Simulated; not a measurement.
# GdB: one candidate of a structure search, part 2 of 3

Where does this trial cell of GdB go when cell and atoms are let free?

DFT PBE, scalar-relativistic, plane waves, PAW.

## Step 3: Coarse relaxation

File input.yaml:

```yaml
crystal:
  lattice:
    - [2.33325186, 0.0, 0.0]
    - [0.0, 2.33325186, 0.0]
    - [0.0, 0.0, 3.40978386]
  atoms:
    - { symbol: Gd, position: [0.0, 0.0, 0.5], spin: 7.0 }
    - { symbol: B, position: [0.5, 0.5, 0.5] }
basis:
  ecutwfc: 420
kpoints:
  mp_grid: { grid: [8, 8, 6] }
hamiltonian:
  xc: pbe
scf:
  occupations: { method: gaussian, width: 0.1 }
  lower_state_search: "off"
output:
  forces: true
  stress: true
  eigenvalues: true
  populations: true
magnetization:
  spin_polarized: true
relax:
  adjacent_minimum: "off"
  f_tol: 0.04
  max_steps: 70
  cell: { stress_tol: 0.4 }
```

Launch:

```
$ dft run input.yaml --threads 1 --pin off --max-ram 2560MiB --backend cpu --events-out ev --progress --plain --runs-dir out
```

The program printed:

```text
Warning: RAYON_NUM_THREADS=1 ignored (pool sized by the plan → 1); use --threads N
Gd: projections on atomic orbitals take those of the free atom [Kr 4d10] 4f7 5s2 5p6 5d1 6s2, of charge +0.00 (hamiltonian.pseudopotentials.projection_atoms); the dataset's partial waves leave at most 2.5e-4 of an orbital's norm unspanned inside its sphere
Engine: dft, x86_64-unknown-linux-gnu
Pseudopotentials: kind: paw
Pseudopotential: Gd, paw, valence charge 18, recommended cutoff 420 eV (normal), Gd.paw
Pseudopotential: B, paw, valence charge 3, recommended cutoff 420 eV (normal), B.paw
Functional definition: PBE
  parameter kappa = 0.804
  parameter beta = 0.06672455060314922
  exchange = pbe_x(kappa = kappa, mu = beta*pi^2/3)
  correlation = pbe_c(beta = beta)
Crystal: 2 atoms, lattice volume = 18.563 Å³
Basis set: ecut = 420 eV, 359 PW (Γ), exchange–correlation on 32×32×48 points (8 copies of the dense FFT grid, shifted against one another)
Bands: 18, of which v1, the nominal top of the filled ones, is band 11 counted from 1 (10 counted from 0)
Symmetry: 16 space group operations
Space group: P4/mmm (ITA 123), of the structure as read, at distance tolerance 2.6e-5 Å
Magnetic group: BNS 123.339 (UNI 999), of the structure as read, at distance tolerance 2.6e-5 Å
k-points: 60 of 384
Non-local potential: Gd, projectors of the file, l = 0: 3, l = 1: 2, l = 2: 2, l = 3: 3
Non-local potential: B, projectors of the file, l = 0: 2, l = 1: 2, l = 2: 1
PAW form: soft (Blöchl's): semilocal exchange-correlation on the pseudo side does not see the compensation charge
PAW one-centre angular grid: Gd, 590 points (default); XC on 64 Gauss nodes
PAW one-centre angular grid: B, 110 points (default); XC on 64 Gauss nodes
Initial density: superposition of atomic densities (chi_scale 0.1, normalization cell, long waves kept (reshape's long-wave potential 0.00 eV rms))
Starting moments: Σ|m| = 7 μB on 1 of 2 sites
Initial wavefunctions: pseudopotential atomic-orbital guess
Functional: x = pbe(κ = 0.804, μ = 0.2195149727645171), c = pbe(β = 0.06672455060314922)
SCF iter   1: F=—  HF=-9474.009124 eV  |F-HF|=—  |Δ(HF+E_count)|=         —  Δρ=3.26e-1 (↑1.58e-1 ↓3.26e-1)  dr2=2.47e1  dr2_m=5.58e0  M=5.590 μB ∫|m|=5.642 μB  β_m=1.00  ethr=3.10e-3  ⟨swp⟩=6.0  Hψ=12972  notcnv=0
preconditioner: auto → none  [metal: Δε(μ)=0.001 eV  Ē_g=15.344 eV  σ=0.100 eV  W_gap=0.01  n_scr=6 (ndim 8)  ℏωp=37.6 eV  f_vac=0.000  D(μ)=3.20/eV (n_scr^D=50)  sad-step TF]
SCF iter   2: F=—  HF=-9470.224179 eV  |F-HF|=—  |Δ(HF+E_count)|=    3.78e0  Δρ=1.35e-1 (↑1.35e-1 ↓9.53e-2)  dr2=1.11e1  dr2_m=9.98e-1  M=5.860 μB ∫|m|=5.909 μB  β_m=0.54  ethr=3.10e-3  ⟨swp⟩=5.0  Hψ=7375  notcnv=0  defer=174
Mixer restart at iter 2: flushing history
SCF iter   3: F=—  HF=-9467.780553 eV  |F-HF|=—  |Δ(HF+E_count)|=    2.44e0  Δρ=9.11e-2 (↑6.51e-2 ↓9.11e-2)  dr2=4.41e0  dr2_m=3.43e-1  M=5.894 μB ∫|m|=5.950 μB  β_m=1.00  ethr=3.10e-3  ⟨swp⟩=4.4  Hψ=5990  notcnv=0  defer=168
SCF iter   4: F=—  HF=-9466.906821 eV  |F-HF|=—  |Δ(HF+E_count)|=   8.74e-1  Δρ=5.58e-2 (↑5.26e-2 ↓5.58e-2)  dr2=2.04e0  dr2_m=4.12e-3  M=5.859 μB ∫|m|=5.872 μB  β_m=0.23  ethr=3.10e-3  ⟨swp⟩=3.9  Hψ=5977  notcnv=0  defer=163
Mixer restart at iter 4: flushing history
SCF iter   5: F=—  HF=-9467.127224 eV  |F-HF|=—  |Δ(HF+E_count)|=   2.20e-1  Δρ=4.98e-2 (↑4.23e-2 ↓4.98e-2)  dr2=1.09e0  dr2_m=9.43e-3  M=5.939 μB ∫|m|=5.967 μB  β_m=0.82  ethr=3.10e-3  ⟨swp⟩=5.0  Hψ=6383  notcnv=0  defer=157
Mixer restart at iter 5: flushing history
SCF iter   6: F=—  HF=-9467.313147 eV  |F-HF|=—  |Δ(HF+E_count)|=   1.86e-1  Δρ=3.21e-2 (↑3.21e-2 ↓1.59e-2)  dr2=3.66e-1  dr2_m=1.39e-2  M=5.985 μB ∫|m|=6.005 μB  β_m=0.14  ethr=3.10e-3  ⟨swp⟩=4.1  Hψ=5469  notcnv=0  defer=156
Mixer restart at iter 6: flushing history
SCF iter   7: F=—  HF=-9467.316306 eV  |F-HF|=—  |Δ(HF+E_count)|=   3.16e-3  Δρ=2.65e-2 (↑2.65e-2 ↓9.89e-3)  dr2=2.01e-1  dr2_m=1.55e-2  M=5.988 μB ∫|m|=6.009 μB  β_m=0.25  ethr=1.74e-3  ⟨swp⟩=2.4  Hψ=3443  notcnv=0  defer=156
Mixer restart at iter 7: flushing history
SCF iter   8: F=—  HF=-9467.342588 eV  |F-HF|=—  |Δ(HF+E_count)|=   2.63e-2  Δρ=1.83e-2 (↑1.83e-2 ↓6.45e-3)  dr2=6.01e-2  dr2_m=1.47e-2  M=5.997 μB ∫|m|=6.019 μB  β_m=0.51  ethr=9.57e-4  ⟨swp⟩=3.0  Hψ=3148  notcnv=0  defer=156
Mixer restart at iter 8: flushing history
SCF iter   9: F=—  HF=-9467.417248 eV  |F-HF|=—  |Δ(HF+E_count)|=   7.47e-2  Δρ=1.10e-2 (↑1.01e-2 ↓1.10e-2)  dr2=1.07e-2  dr2_m=1.25e-2  M=6.029 μB ∫|m|=6.051 μB  β_m=1.00  ethr=2.86e-4  ⟨swp⟩=3.4  Hψ=4288  notcnv=0  defer=156
SCF iter  10: F=—  HF=-9467.521765 eV  |F-HF|=—  |Δ(HF+E_count)|=   1.05e-1  Δρ=5.44e-3 (↑5.44e-3 ↓5.16e-3)  dr2=3.58e-3  dr2_m=2.11e-3  M=6.067 μB ∫|m|=6.090 μB  β_m=1.00  ethr=5.08e-5  ⟨swp⟩=2.9  Hψ=4315  notcnv=0  defer=157
SCF iter  11: F=—  HF=-9467.598269 eV  |F-HF|=—  |Δ(HF+E_count)|=   7.65e-2  Δρ=3.08e-3 (↑3.08e-3 ↓1.34e-3)  dr2=1.17e-3  dr2_m=3.10e-4  M=6.084 μB ∫|m|=6.107 μB  β_m=0.30  ethr=1.70e-5  ⟨swp⟩=3.3  Hψ=4524  notcnv=0  defer=156
Mixer restart at iter 11: flushing history
spin-set hold released at iteration 11 (site moments contracting): the magnetisation degrees of freedom join the quasi-Newton model from the next iteration; the mixer history was flushed
SCF iter  12: F=—  HF=-9467.644456 eV  |F-HF|=—  |Δ(HF+E_count)|=   4.62e-2  Δρ=2.98e-3 (↑2.98e-3 ↓2.64e-3)  dr2=1.60e-4  dr2_m=1.20e-3  M=6.106 μB ∫|m|=6.130 μB  β_m=0.65  ethr=5.57e-6  ⟨swp⟩=2.5  Hψ=3778  notcnv=0  defer=154
SCF iter  13: F=—  HF=-9467.710777 eV  |F-HF|=—  |Δ(HF+E_count)|=   6.63e-2  Δρ=1.25e-2 (↑1.15e-2 ↓1.25e-2)  dr2=8.67e-2  dr2_m=2.04e-4  M=6.124 μB ∫|m|=6.148 μB  β_m=0.44  ethr=7.60e-7  ⟨swp⟩=5.0  Hψ=6738  notcnv=0  defer=154
SCF iter  14: F=—  HF=-9467.693180 eV  |F-HF|=—  |Δ(HF+E_count)|=   1.76e-2  Δρ=5.25e-3 (↑1.90e-3 ↓5.25e-3)  dr2=2.05e-3  dr2_m=2.06e-3  M=6.171 μB ∫|m|=6.196 μB  β_m=0.60  ethr=7.60e-7  ⟨swp⟩=5.0  Hψ=7588  notcnv=0  defer=153
SCF iter  15: F=—  HF=-9467.693536 eV  |F-HF|=—  |Δ(HF+E_count)|=   3.56e-4  Δρ=2.13e-3 (↑6.38e-4 ↓2.13e-3)  dr2=4.44e-4  dr2_m=2.86e-4  M=6.174 μB ∫|m|=6.200 μB  β_m=0.80  ethr=7.60e-7  ⟨swp⟩=2.4  Hψ=3546  notcnv=0  defer=153
SCF iter  16: F=—  HF=-9467.693555 eV  |F-HF|=—  |Δ(HF+E_count)|=   1.91e-5  Δρ=3.83e-4 (↑1.21e-4 ↓3.83e-4)  dr2=2.14e-5  dr2_m=8.88e-6  M=6.177 μB ∫|m|=6.203 μB  β_m=0.74  ethr=7.60e-7  ⟨swp⟩=2.7  Hψ=3407  notcnv=0  defer=153
SCF iter  17: F=—  HF=-9467.693516 eV  |F-HF|=—  |Δ(HF+E_count)|=   3.88e-5  Δρ=8.63e-5 (↑6.19e-5 ↓8.63e-5)  dr2=2.44e-6  dr2_m=1.60e-7  M=6.178 μB ∫|m|=6.203 μB  β_m=0.73  ethr=1.02e-7  ⟨swp⟩=2.7  Hψ=3204  notcnv=0  defer=154
iter 18 did not close the SCF: its close was put off until two iterations running show no level that it waits for move by more than its bar (scf_convergence_deferred on its scf_iter line)
SCF iter  18: F=-9467.693516 eV  HF=-9467.693516 eV  |F-HF|=3.71e-8  |Δ(HF+E_count)|=   2.95e-7  Δρ=1.17e-5 (↑1.17e-5 ↓1.15e-5)  dr2=5.27e-8  dr2_m=7.63e-9  M=6.178 μB ∫|m|=6.203 μB  β_m=0.73  ethr=4.76e-10  ⟨swp⟩=11.4  Hψ=17602  notcnv=0
iter 19 did not close the SCF: its close was put off until two iterations running show no level that it waits for move by more than its bar (scf_convergence_deferred on its scf_iter line)
SCF iter  19: F=-9467.693516 eV  HF=-9467.693516 eV  |F-HF|=7.89e-10  |Δ(HF+E_count)|=   3.98e-9  Δρ=2.31e-6 (↑2.03e-6 ↓2.31e-6)  dr2=4.47e-10  dr2_m=6.12e-10  M=6.178 μB ∫|m|=6.203 μB  β_m=0.86  ethr=2.51e-10  ⟨swp⟩=3.8  Hψ=8527  notcnv=0
SCF iter  20: F=-9467.693516 eV  HF=-9467.693516 eV  |F-HF|=2.18e-11  |Δ(HF+E_count)|=   1.50e-9  Δρ=5.20e-7 (↑3.16e-7 ↓5.20e-7)  dr2=2.07e-11  dr2_m=2.48e-11  M=6.178 μB ∫|m|=6.203 μB  ethr=2.13e-12  ⟨swp⟩=2.5  Hψ=7067  notcnv=0
SCF 1 converged in 20 iterations: F = -9467.693516 eV  dr2 = 2.07e-11
relax step   1: F+E_penalty+E_count = -9467.69351597 eV  Δ(F+E_penalty+E_count) = +0.000e0 eV  max|allowed force component| = 9.121e-31 eV/Å  Δτ_max = 0.0000 Å  P = +337.700 GPa  Ω = 18.563 Å³  (20 SCF iters, dr2 threshold 1.00e-7 eV, accepted)
[... from here on, the SCF cycles and remarks between the steps are left out ...]
relax step   2: F+E_penalty+E_count = -9472.61518893 eV  Δ(F+E_penalty+E_count) = -4.922e0 eV  max|allowed force component| = 1.381e-30 eV/Å  Δτ_max = 0.0000 Å  P = +238.348 GPa  Ω = 20.444 Å³  energy of the carried Pulay correction = -5.407e-3 eV  (10 SCF iters, dr2 threshold 2.00e-7 eV, accepted)
relax step   3: F+E_penalty+E_count = -9476.17754819 eV  Δ(F+E_penalty+E_count) = -3.562e0 eV  max|allowed force component| = 2.248e-29 eV/Å  Δτ_max = 0.0000 Å  P = +163.068 GPa  Ω = 22.443 Å³  energy of the carried Pulay correction = -1.063e-2 eV  (9 SCF iters, dr2 threshold 2.00e-7 eV, accepted)
relax step   4: F+E_penalty+E_count = -9478.76841757 eV  Δ(F+E_penalty+E_count) = -2.591e0 eV  max|allowed force component| = 3.155e-30 eV/Å  Δτ_max = 0.0000 Å  P = +113.960 GPa  Ω = 24.589 Å³  energy of the carried Pulay correction = -1.571e-2 eV  (10 SCF iters, dr2 threshold 2.00e-7 eV, accepted)
relax step   5: F+E_penalty+E_count = -9480.68548504 eV  Δ(F+E_penalty+E_count) = -1.917e0 eV  max|allowed force component| = 1.972e-31 eV/Å  Δτ_max = 0.0000 Å  P = +73.652 GPa  Ω = 28.006 Å³  energy of the carried Pulay correction = -2.257e-2 eV  (9 SCF iters, dr2 threshold 2.00e-7 eV, accepted)
relax step   6: F+E_penalty+E_count = -9482.00471421 eV  Δ(F+E_penalty+E_count) = -1.319e0 eV  max|allowed force component| = 1.486e-28 eV/Å  Δτ_max = 0.0000 Å  P = +44.672 GPa  Ω = 30.625 Å³  energy of the carried Pulay correction = -2.742e-2 eV  (10 SCF iters, dr2 threshold 2.00e-7 eV, accepted)
relax step   7: F+E_penalty+E_count = -9482.74198282 eV  Δ(F+E_penalty+E_count) = -7.373e-1 eV  max|allowed force component| = 3.944e-31 eV/Å  Δτ_max = 0.0000 Å  P = +17.300 GPa  Ω = 32.906 Å³  energy of the carried Pulay correction = -3.139e-2 eV  (9 SCF iters, dr2 threshold 2.00e-7 eV, accepted)
relax step   8: F+E_penalty+E_count = -9483.00513669 eV  Δ(F+E_penalty+E_count) = -2.632e-1 eV  max|allowed force component| = 2.722e-29 eV/Å  Δτ_max = 0.0000 Å  P = +3.247 GPa  Ω = 33.118 Å³  energy of the carried Pulay correction = -3.219e-2 eV  (10 SCF iters, dr2 threshold 2.00e-7 eV, accepted)
relax step   9: F+E_penalty+E_count = -9483.09453869 eV  Δ(F+E_penalty+E_count) = -8.940e-2 eV  max|allowed force component| = 7.889e-31 eV/Å  Δτ_max = 0.0000 Å  P = +0.935 GPa  Ω = 32.154 Å³  energy of the carried Pulay correction = -3.104e-2 eV  (9 SCF iters, dr2 threshold 2.00e-7 eV, accepted)
relax step  10: F+E_penalty+E_count = -9483.11679644 eV  Δ(F+E_penalty+E_count) = -2.226e-2 eV  max|allowed force component| = 2.465e-31 eV/Å  Δτ_max = 0.0000 Å  P = -0.382 GPa  Ω = 31.004 Å³  energy of the carried Pulay correction = -2.950e-2 eV  (9 SCF iters, dr2 threshold 2.00e-7 eV, accepted)
relax step  11: F+E_penalty+E_count = -9483.11892596 eV  Δ(F+E_penalty+E_count) = -2.130e-3 eV  max|allowed force component| = 3.944e-31 eV/Å  Δτ_max = 0.0000 Å  P = +0.522 GPa  Ω = 31.176 Å³  energy of the carried Pulay correction = -2.972e-2 eV  (8 SCF iters, dr2 threshold 2.00e-7 eV, accepted)
relax step  12: F+E_penalty+E_count = -9483.11890611 eV  Δ(F+E_penalty+E_count) = +1.985e-5 eV  max|allowed force component| = 6.409e-31 eV/Å  Δτ_max = 0.0000 Å  P = -0.014 GPa  Ω = 31.278 Å³  energy of the carried Pulay correction = -2.987e-2 eV  (5 SCF iters, dr2 threshold 2.00e-7 eV, accepted)
relax step  13: F+E_penalty+E_count = -9484.45750382 eV  Δ(F+E_penalty+E_count) = -1.339e0 eV  max|allowed force component| = 8.875e-31 eV/Å  Δτ_max = 0.0000 Å  P = +38.503 GPa  Ω = 31.278 Å³  stress off target by 5.32e1 GPa  SCF on the basis re-selected at this cell (its energy is not comparable with the rows above)  (9 SCF iters)
relax step  14: F+E_penalty+E_count = -9485.10975873 eV  Δ(F+E_penalty+E_count) = -6.523e-1 eV  max|allowed force component| = 1.578e-30 eV/Å  Δτ_max = 0.0000 Å  P = +26.770 GPa  Ω = 33.989 Å³  energy of the carried Pulay correction = -2.727e-3 eV  (11 SCF iters, dr2 threshold 2.00e-7 eV, accepted)
relax step  15: F+E_penalty+E_count = -9485.58177007 eV  Δ(F+E_penalty+E_count) = -4.720e-1 eV  max|allowed force component| = 4.437e-31 eV/Å  Δτ_max = 0.0000 Å  P = +17.057 GPa  Ω = 36.816 Å³  energy of the carried Pulay correction = -6.947e-3 eV  (12 SCF iters, dr2 threshold 2.00e-7 eV, accepted)
relax step  16: F+E_penalty+E_count = -9485.87357440 eV  Δ(F+E_penalty+E_count) = -2.918e-1 eV  max|allowed force component| = 9.368e-31 eV/Å  Δτ_max = 0.0000 Å  P = +9.025 GPa  Ω = 39.397 Å³  energy of the carried Pulay correction = -1.045e-2 eV  (11 SCF iters, dr2 threshold 2.00e-7 eV, accepted)
relax step  17: F+E_penalty+E_count = -9485.99441089 eV  Δ(F+E_penalty+E_count) = -1.208e-1 eV  max|allowed force component| = 2.150e-29 eV/Å  Δτ_max = 0.0000 Å  P = +1.885 GPa  Ω = 42.036 Å³  energy of the carried Pulay correction = -1.367e-2 eV  (9 SCF iters, dr2 threshold 2.00e-7 eV, accepted)
relax step  18: F+E_penalty+E_count = -9485.99911339 eV  Δ(F+E_penalty+E_count) = -4.703e-3 eV  max|allowed force component| = 1.278e-28 eV/Å  Δτ_max = 0.0000 Å  P = +0.020 GPa  Ω = 42.974 Å³  energy of the carried Pulay correction = -1.471e-2 eV  (7 SCF iters, dr2 threshold 2.00e-7 eV, accepted)
relax step  19: F+E_penalty+E_count = -9486.05661680 eV  Δ(F+E_penalty+E_count) = -5.750e-2 eV  max|allowed force component| = 1.271e-28 eV/Å  Δτ_max = 0.0000 Å  P = +2.005 GPa  Ω = 42.974 Å³  stress off target by 2.60e0 GPa  SCF on the basis re-selected at this cell (its energy is not comparable with the rows above)  (9 SCF iters)
relax step  20: F+E_penalty+E_count = -9486.06457287 eV  Δ(F+E_penalty+E_count) = -7.956e-3 eV  max|allowed force component| = 4.930e-32 eV/Å  Δτ_max = 0.0000 Å  P = +0.534 GPa  Ω = 44.126 Å³  energy of the carried Pulay correction = -5.038e-4 eV  (8 SCF iters, dr2 threshold 2.00e-7 eV, accepted)
relax step  21: F+E_penalty+E_count = -9486.06505737 eV  Δ(F+E_penalty+E_count) = -4.845e-4 eV  max|allowed force component| = 0.000e0 eV/Å  Δτ_max = 0.0000 Å  P = +0.026 GPa  Ω = 44.535 Å³  energy of the carried Pulay correction = -7.143e-4 eV  (6 SCF iters, dr2 threshold 2.00e-7 eV, accepted)
relax step  22: F+E_penalty+E_count = -9486.06572292 eV  Δ(F+E_penalty+E_count) = -6.655e-4 eV  max|allowed force component| = 7.396e-32 eV/Å  Δτ_max = 0.0000 Å  P = +0.022 GPa  Ω = 44.535 Å³  stress off target by 4.75e-2 GPa  SCF on the basis re-selected at this cell (its energy is not comparable with the rows above)  (7 SCF iters)
basis re-selected at this cell: Δ(F+E_penalty+E_count) = -6.655e-4 eV, ΔP = -0.004 GPa vs the last step (what re-selecting the basis moved, of the pressure what is left beyond the Pulay correction that the steps carried, after the strain that the cell walked since its last selection, with what the two solves' SCF thresholds leave and, on support functions, any second-order correction that the steps lacked; it is no measure of the basis error at this ecutwfc). This SCF's stress stands 4.75e-2 GPa from its target on what of the cell is left free (relax.cell.stress_tol is 4.00e-1 GPa) and its largest allowed force component is 7.40e-32 eV/Å (relax.f_tol is 4.00e-2 eV/Å): within both
SCF converged after 7 iterations
Magnetization: 7.8985 μB (14.4492 up, 6.5508 down)
Absolute magnetization: 7.9178 μB (∫|ρ↑−ρ↓|, with the PAW one-centre terms)
Spin contamination: 0.0250 ħ² per cell (⟨S²⟩ above its minimum at these occupations)
Per-site moments (μB) at R_I (Å): [(7.080163561750764, 1.0730713080074694), (0.17092568845595452, 1.0730713080074694)]
Free energy (F): -9486.065723 eV
Harris-Foulkes:  -9486.065723 eV  (|F-HF|=5.82e-11)
Internal energy: -9486.054360 eV  (E = F + TS)
E sigma→0 (E₀):  -9486.060041 eV
Entropy (-TS):   -0.011363 eV (-5.681 meV/atom)
Fermi energy:    9.737813 eV
--- Per-component energies (eV) ---
  E_band       = -51.463708
  E_kinetic    = 445.535824
  E_local      = -2359.909747  (includes V_loc(G=0)·N_el)
  E_nonlocal   = 301.363724
  E_hartree    = 977.764778
  E_xc         = -263.562449
  E_vxc        = -288.629140  (∫ρ·V_xc dr)
  E_paw        = -6526.969170  (= ΣΔE_a)
  E_vpaw       = -105.354003  (= ΣTr[D̂ρ^β])
  E_aug_tail   = -0.000001  (compensation charges beyond the density's cutoff)
  E_ewald      = -2060.277317
  E_smearing   = -0.011363  (= −TS)
  E_closure    = -0.000000  (closes the sum)
  Σ components = -9486.065723   (vs F -9486.065723, Δ=0.00e0)
--- Forces (eV/Å), atoms counted from 1 ---
  atom   1  Gd    -0.00000000     0.00000000     0.00000000
  atom   2  B      0.00000000     0.00000000     0.00000000
  max |Σ_I F_I| component: 1.48e-31 eV/Å
--- Stress (GPa, compression-positive) ---
        0.047522       0.000000       0.000000
        0.000000       0.047522       0.000000
        0.000000       0.000000      -0.029258
  P = ⅓ Tr σ = 0.0219 GPa (0.219 kbar)
--- Band table (eV; the first three rows and the last of 120) ---
  k-point 0 ↑: bands = ["-34.9359", "-12.1802", "-12.1596", "-12.1596", "2.2513", "5.4335", "5.4335", "5.4966", "5.5354", "5.5734", "5.5734", "5.5821", "8.3596", "9.4728", "11.5473", "11.5473", "13.0886", "13.5998"]
  k-point 1 ↑: bands = ["-34.9191", "-12.4098", "-12.1375", "-12.1375", "2.5452", "5.4459", "5.4537", "5.4537", "5.5214", "5.5749", "5.5788", "5.5788", "8.9127", "9.6823", "11.6265", "11.6265", "12.5281", "13.7042"]
  k-point 2 ↑: bands = ["-34.8854", "-12.8416", "-12.0928", "-12.0928", "3.2392", "5.3700", "5.4953", "5.4958", "5.4958", "5.5607", "5.5932", "5.5932", "8.6465", "10.1593", "11.7493", "11.7493", "12.6520", "12.6520"]
  k-point 59 ↓: bands = ["-31.6208", "-10.5305", "-9.9967", "-9.9967", "4.9231", "9.2564", "10.2193", "10.2193", "10.4205", "10.4205", "10.6747", "10.8512", "10.9151", "10.9151", "11.3818", "11.8925", "11.8925", "17.5578"]
--- Relaxed structure (19 steps of the walk, 19 accepted, 3 SCFs on fresh bases) ---
  F+E_penalty+E_count = -9486.06572292 eV   max|allowed force component| = 7.396e-32 eV/Å   (the final SCF, on the basis selected at the relaxed cell)
  cell:  # Å, volume = 44.5355 Å³
    - [3.6789139325517577, 5.27175414733281e-33, 0.0]
    - [5.61118298579287e-33, 3.6789139325517577, 0.0]
    - [0.0, 0.0, 3.2905359824905522]
  atoms:
    - { symbol: Gd, position: [-1.0243846359588213e-35, 5.365794295521011e-36, 0.4999999999999999] }
    - { symbol: B, position: [0.5, 0.5, 0.4999999999999999] }
--- Löwdin populations: 2 sites ---
  site symbol       q [e]    m [muB]
     0     Gd     17.5551     7.6551
     1      B      3.4214     0.2366
  spilling = 0.001118 (of n_electrons = 21.000000)
```

Wall time 1.7 min (1 thread of Intel Xeon at 2.70GHz, shared host); peak memory 0.41 GiB.

Relaxation path:

| step | energy from step 1 (eV/cell) | largest force component (eV/Å) | pressure (GPa) | volume (Å³) |
| --- | --- | --- | --- | --- |
| 1 | 0.0000 | 0.0000 | 337.70 | 18.56 |
| 2 | -4.9217 | 0.0000 | 238.35 | 20.44 |
| 3 | -8.4840 | 0.0000 | 163.07 | 22.44 |
| 4 | -11.0749 | 0.0000 | 113.96 | 24.59 |
| 5 | -12.9920 | 0.0000 | 73.65 | 28.01 |
| 6 | -14.3112 | 0.0000 | 44.67 | 30.63 |
| 7 | -15.0485 | 0.0000 | 17.30 | 32.91 |
| 8 | -15.3116 | 0.0000 | 3.25 | 33.12 |
| 9 | -15.4010 | 0.0000 | 0.94 | 32.15 |
| 10 | -15.4233 | 0.0000 | -0.38 | 31.00 |
| 11 | -15.4254 | 0.0000 | 0.52 | 31.18 |
| 12 | -15.4254 | 0.0000 | -0.01 | 31.28 |
| 13 | -16.7640 | 0.0000 | 38.50 | 31.28 |
| 14 | -17.4162 | 0.0000 | 26.77 | 33.99 |
| 15 | -17.8883 | 0.0000 | 17.06 | 36.82 |
| 16 | -18.1801 | 0.0000 | 9.03 | 39.40 |
| 17 | -18.3009 | 0.0000 | 1.88 | 42.04 |
| 18 | -18.3056 | 0.0000 | 0.02 | 42.97 |
| 19 | -18.3631 | 0.0000 | 2.01 | 42.97 |
| 20 | -18.3711 | 0.0000 | 0.53 | 44.13 |
| 21 | -18.3715 | 0.0000 | 0.03 | 44.54 |
| 22 | -18.3722 | 0.0000 | 0.02 | 44.54 |

Step 1 is the start. Steps 13, 19, 22 each repeat the geometry before them on a plane-wave basis chosen anew, so the energy can jump there without any move.

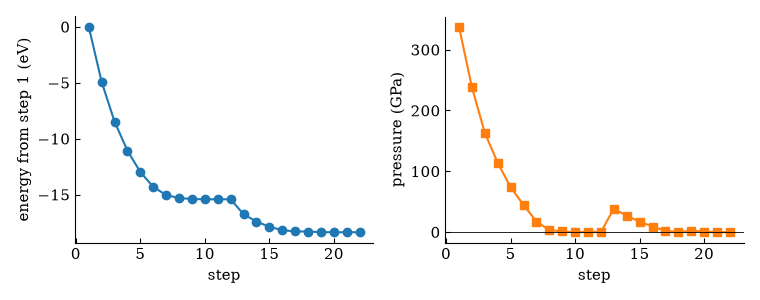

Energy and pressure along the relaxation.

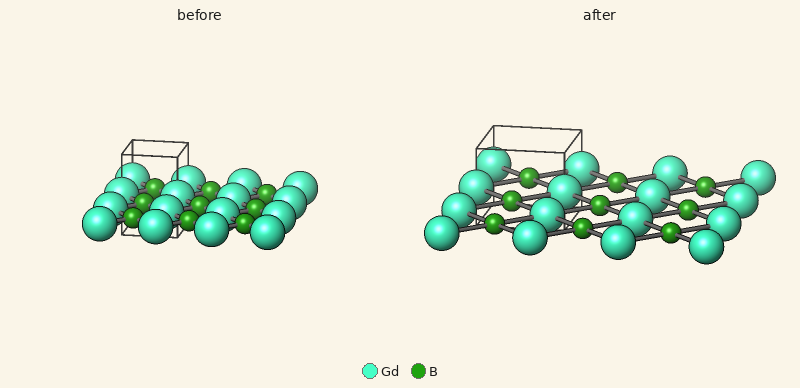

The structure before (left) and after (right) the relaxation, drawn at the same scale.

|  | before | after | change |
| --- | --- | --- | --- |
| a (Å) | 2.333 | 3.679 | +57.7 % |
| b (Å) | 2.333 | 3.679 | +57.7 % |
| c (Å) | 3.410 | 3.291 | -3.5 % |
| volume (Å³/atom) | 9.28 | 22.27 | +139.9 % |
| shortest distance (Å) | 1.650 | 2.601 | +57.7 % |
| space group (0.01 Å) | P4/mmm | P4/mmm | same |

Forces and stress were held to the start's 16 operations: a distortion of lower symmetry was not tested.

Site by site:

```
atom  moment in the atom's sphere (μB)  Löwdin electrons
 Gd1                              7.08             17.56
  B2                              0.17              3.42
```

[end of part 2 of 3]
